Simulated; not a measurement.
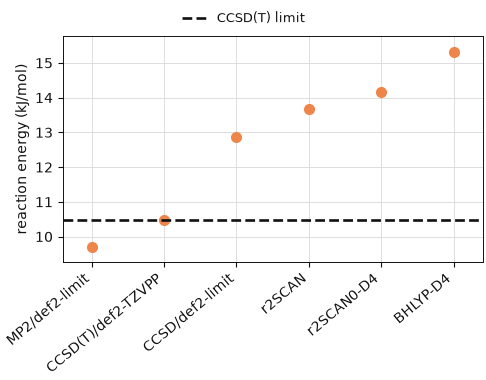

Electronic reaction energy of MgN₂H₄ ([NH2][Mg][NH2]) + C₂H₇N (CNC) → C₂H₈MgN₂ (C[N](C)[Mg][NH2]) + NH₃ (N) (SMILES in brackets) at several levels (functionals in def2-TZVPP unless a basis is named), isolated molecules at PBE0-D4 triple-zeta geometries, minima by their frequencies, no zero-point or thermal terms. The line is frozen-core CCSD(T) at the basis limit (MP2 extrapolated from triple and quadruple zeta, plus CCSD(T) less MP2 in a smaller set). No dispersion term is added to r2SCAN. The distance of CCSD(T)/def2-TZVPP to the limit includes basis error.

Question: What range do the values span, the line included?

Answer: From 9.7 kJ/mol (MP2/def2-limit) to 15.3 kJ/mol (BHLYP-D4).

Question: What do zero-point energy and temperature add?

Answer: Zero-point change −3.0 kJ/mol; at 298.15 K and 1 bar the CCSD(T) limit plus thermal terms gives an enthalpy of reaction of 9.6 and a free energy of 11.6 kJ/mol (harmonic PBE0-D4 modes, ideal gas).

Caveats: outer-core shells are correlated without core-valence functions, which makes the correlated values less sure; one conformer of each flexible molecule.
